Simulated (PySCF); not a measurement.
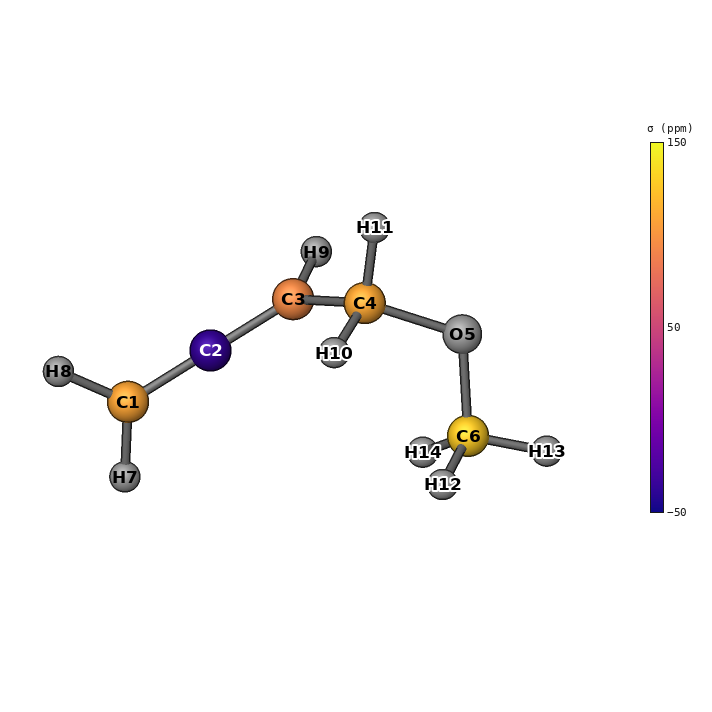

Atoms are coloured by their isotropic NMR shieldings (C only, the others grey). The computed structure is the end point of a GFN2-xTB optimisation. No frequency run is at hand to confirm it as a minimum. Properties computed with GIAO PBE0/pcSseg-1 NMR shielding, non-relativistic, gas phase (PySCF 2.14.0).

Give the isotropic NMR shieldings of the C atoms atom by atom.

```csv
atom,σ (ppm)
C1,109.3
C2,−34.8
C3,93.8
C4,110.5
C6,128.6
```

Run time: the PBE0/pcSseg-1 NMR shielding run behind this (14 atoms in its input) took 10 s of wall time on one thread (processor not recorded).
